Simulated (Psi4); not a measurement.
# Run report: BSiH4O2F, single-point calculation

The run: single-point calculation of BSiH4O2F. Method and program: BP86/def2-SVP, RKS (Psi4 1.11).

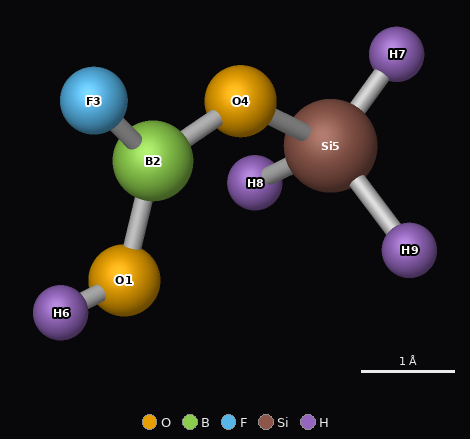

The structure (ball-and-stick view, seen at a tilt; atoms are numbered from 1 in the order of the input).

**Input file (input.in)**
```
memory 1600 mb

molecule system {
  0 1
  O     -2.63983023     1.00693868     0.66917848
  B     -0.33682101     2.14153024     0.59113279
  F     -0.11364435     4.58626893     1.16787720
  O      1.75000355     0.83724127    -0.06365731
  Si     2.17575885    -2.15192751    -0.87850722
  H     -3.97851222     2.12792421     1.16069624
  H      4.50113866    -2.40732211    -1.30561178
  H      0.70233939    -2.74284487    -3.18926432
  H      1.38963278    -3.84531109     1.21304166
  units au
  symmetry c1
}

set globals {
  basis def2-SVP
}

E, wfn = energy("bp86", return_wfn=True)
```

Command:
```bash
psi4 input.in input.out -n 1
```

**Output**
```
Psi4 1.11 release

   => Loading Basis Set <=

    Name: DEF2-SVP
    Role: ORBITAL
    Keyword: BASIS

         ---------------------------------------------------------
                                   SCF
                              RKS Reference
                        1 Threads,   1525 MiB Core
         ---------------------------------------------------------

  ==> Geometry <==

    Molecular point group: c1
    Full point group: C1

    Geometry (in Bohr), charge = 0, multiplicity = 1:

       Center              X                  Y                   Z               Mass
    ------------   -----------------  -----------------  -----------------  -----------------
         O           -3.101569734968     0.229534898016     0.545086573078    15.994914619570
         B           -0.798560514968     1.364126458016     0.467040883078    11.009305360000
         F           -0.575383854968     3.808865148016     1.043785293078    18.998403162730
         O            1.288264045032     0.059837488016    -0.187749216922    15.994914619570
         SI           1.714019345032    -2.929331291984    -1.002599126922    27.976926534650
         H           -4.440251724968     1.350520428016     1.036604333078     1.007825032230
         H            4.039399155032    -3.184725891984    -1.429703686922     1.007825032230
         H            0.240599885032    -3.520248651984    -3.313356226922     1.007825032230
         H            0.927893275032    -4.622714871984     1.088949753078     1.007825032230

  Running in c1 symmetry.

  Rotational constants: A =      0.31119  B =      0.07665  C =      0.06286 [cm^-1]
  Rotational constants: A =   9329.21522  B =   2297.79492  C =   1884.57043 [MHz]
  Nuclear repulsion =  223.260021101712283

  Charge       = 0
  Multiplicity = 1
  Electrons    = 48
  Nalpha       = 24
  Nbeta        = 24

  ==> Algorithm <==

  SCF Algorithm Type is DF.
  DIIS enabled.
  MOM disabled.
  Fractional occupation disabled.
  Guess Type is SAD.
  Energy threshold   = 1.00e-06
  Density threshold  = 1.00e-06
  Integral threshold = 1.00e-12

  ==> Primary Basis <==

  Basis Set: DEF2-SVP
    Blend: DEF2-SVP
    Number of shells: 44
    Number of basis functions: 94
    Number of Cartesian functions: 99
    Spherical Harmonics?: true
    Max angular momentum: 2

  ==> DFT Potential <==

   => LibXC <=

    Version 7.1.2

   => Composite Functional: BP86 <=

    BP86 GGA Exchange-Correlation Functional

    Deriv               =              1
    GGA                 =           TRUE
    Meta                =          FALSE

    Exchange Hybrid     =          FALSE
    MP2 Hybrid          =          FALSE

   => Exchange Functionals <=

    1.0000     XC_GGA_X_B88

   => Correlation Functionals <=

    1.0000     XC_GGA_C_P86

   => LibXC Density Thresholds  <==

    XC_GGA_C_P86:  1.00E-15
    XC_GGA_X_B88:  1.00E-15

   => Molecular Quadrature <=

    Radial Scheme          =       TREUTLER
    Pruning Scheme         =           NONE
    Nuclear Scheme         =       TREUTLER

    Blocking Scheme        =         OCTREE
    BS radius alpha        =              1
    Pruning alpha          =              1
    Radial Points          =             75
    Spherical Points       =            302
    Total Points           =         193997
    Total Blocks           =           1498
    Max Points             =            256
    Max Functions          =             92
    Weights Tolerance      =       1.00E-15

   => Loading Basis Set <=

    Name: (DEF2-SVP AUX)
    Role: JKFIT
    Keyword: DF_BASIS_SCF

  ==> Integral Setup <==

  DFHelper Memory: AOs need 0.036 GiB; user supplied 0.722 GiB.
  SCF_SUBTYPE=INCORE selected. In-core MEM_DF algorithm will be used.
  Using in-core AOs.

  ==> MemDFJK: Density-Fitted J/K Matrices <==

    J tasked:                   Yes
    K tasked:                    No
    wK tasked:                   No
    Memory [MiB]:               739
    Algorithm:                 Core
    Schwarz Cutoff:           1E-12
    Mask sparsity (%):       4.4138
    Fitting Condition:        1E-10

   => Auxiliary Basis Set <=

  Basis Set: (DEF2-SVP AUX)
    Blend: DEF2-UNIVERSAL-JKFIT
    Number of shells: 162
    Number of basis functions: 506
    Number of Cartesian functions: 603
    Spherical Harmonics?: true
    Max angular momentum: 4

  Cached 100.0% of DFT collocation blocks in 0.396 [GiB].

  Minimum eigenvalue in the overlap matrix is 9.2672443257E-03.
  Reciprocal condition number of the overlap matrix is 1.9660680478E-03.
    Using symmetric orthogonalization.

  ==> Pre-Iterations <==

  SCF Guess: Superposition of Atomic Densities via on-the-fly atomic UHF (no occupation information).

   -------------------------
    Irrep   Nso     Nmo
   -------------------------
     A         94      94
   -------------------------
    Total      94      94
   -------------------------

  ==> Iterations <==

                           Total Energy        Delta E     RMS |[F,P]|

   @DF-RKS iter SAD:  -566.43564842034505   -5.66436e+02   0.00000e+00
   @DF-RKS iter   1:  -566.57371731871990   -1.38069e-01   1.01878e-02 DIIS/ADIIS
   @DF-RKS iter   2:  -565.69230596530451    8.81411e-01   1.86047e-02 DIIS/ADIIS
   @DF-RKS iter   3:  -566.90914218608293   -1.21684e+00   2.28231e-03 DIIS/ADIIS
   @DF-RKS iter   4:  -566.92149162050703   -1.23494e-02   1.39058e-03 DIIS/ADIIS
   @DF-RKS iter   5:  -566.92698732185227   -5.49570e-03   2.71437e-04 DIIS/ADIIS
   @DF-RKS iter   6:  -566.92723577332379   -2.48451e-04   1.19578e-04 DIIS/ADIIS
   @DF-RKS iter   7:  -566.92728191433866   -4.61410e-05   2.86767e-05 DIIS
   @DF-RKS iter   8:  -566.92728496746963   -3.05313e-06   3.84860e-06 DIIS
   @DF-RKS iter   9:  -566.92728502752288   -6.00533e-08   7.23891e-07 DIIS
  Energy and wave function converged.

  ==> Post-Iterations <==

   Electrons on quadrature grid:
      Ntotal   =   48.0000037454 ; deviation = 3.745e-06

    Orbital Energies [Eh]
    ---------------------

    Doubly Occupied:

       1A    -65.460462     2A    -24.282077     3A    -18.802075
       4A    -18.787046     5A     -6.613779     6A     -5.079544
       7A     -3.495617     8A     -3.492492     9A     -3.492037
      10A     -1.084178    11A     -0.944111    12A     -0.913861
      13A     -0.549333    14A     -0.514377    15A     -0.469823
      16A     -0.432389    17A     -0.408821    18A     -0.372001
      19A     -0.355277    20A     -0.349769    21A     -0.318234
      22A     -0.308645    23A     -0.292831    24A     -0.279464

    Virtual:

      25A     -0.008535    26A      0.021487    27A      0.036630
      28A      0.055338    29A      0.069295    30A      0.100397
      31A      0.116756    32A      0.186553    33A      0.222740
      34A      0.245861    35A      0.266219    36A      0.295002
      37A      0.300537    38A      0.332311    39A      0.370964
      40A      0.417741    41A      0.419714    42A      0.474587
      43A      0.482559    44A      0.511042    45A      0.518797
      46A      0.576790    47A      0.606017    48A      0.831700
      49A      0.835898    50A      0.865180    51A      0.886063
      52A      0.984142    53A      0.988825    54A      0.994455
      55A      1.026004    56A      1.078308    57A      1.113796
      58A      1.116699    59A      1.155212    60A      1.224172
      61A      1.235768    62A      1.259636    63A      1.297546
      64A      1.338516    65A      1.377795    66A      1.414825
      67A      1.484096    68A      1.500506    69A      1.521142
      70A      1.554974    71A      1.618424    72A      1.720858
      73A      1.746606    74A      1.784327    75A      1.845971
      76A      1.967590    77A      2.112231    78A      2.145358
      79A      2.261102    80A      2.580319    81A      2.650201
      82A      2.674858    83A      2.824853    84A      2.854776
      85A      2.881515    86A      2.966244    87A      3.054211
      88A      3.068423    89A      3.169235    90A      3.259674
      91A      3.298430    92A      3.557127    93A      3.594551
      94A      3.770071

    Final Occupation by Irrep:
              A
    DOCC [    24 ]
    NA   [    24 ]
    NB   [    24 ]

  @DF-RKS Final Energy:  -566.92728502752288

   => Energetics <=

    Nuclear Repulsion Energy =            223.2600211017122831
    One-Electron Energy =               -1227.4077651770157900
    Two-Electron Energy =                 491.5371537987373927
    DFT Exchange-Correlation Energy =     -54.3166947509566711
    Empirical Dispersion Energy =           0.0000000000000000
    VV10 Nonlocal Energy =                  0.0000000000000000
    Total Energy =                       -566.9272850275228848

Computation Completed

Properties will be evaluated at   0.000000,   0.000000,   0.000000 [a0]

Properties computed using the SCF density matrix

 Multipole Moments:

 ------------------------------------------------------------------------------------
     Multipole            Electronic (a.u.)      Nuclear  (a.u.)        Total (a.u.)
 ------------------------------------------------------------------------------------

 L = 1.  Multiply by 2.5417464519 to convert [e a0] to [Debye]
 Dipole X            :         -1.5096812            1.0862086           -0.4234726
 Dipole Y            :          7.3890080           -7.5724094           -0.1834013
 Dipole Z            :          2.0870088           -2.0659227            0.0210861
 Magnitude           :                                                    0.4619629

 ------------------------------------------------------------------------------------

	total time  =          7 seconds =       0.12 minutes

    Psi4 run time: 0:00:07.98
```

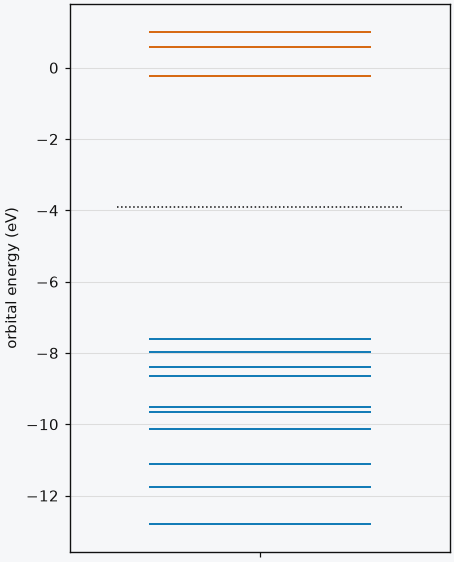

Orbital energies near the frontier; the dotted line parts filled from empty levels, and levels within 0.02 eV of each other stand side by side. Highest filled −7.60 eV, lowest empty −0.23 eV, 7.37 eV apart.

**Results in brief**

```csv
quantity,value
outcome,converged
total energy,−566.927285 hartree
basis functions,94
HOMO,−7.60 eV
LUMO,−0.23 eV
dipole moment,1.17 D
hardware,"1 thread of AMD EPYC (Zen 3), 192 GiB of memory available, shared host"
wall time,9.9 s
peak memory,0.65 GiB
```
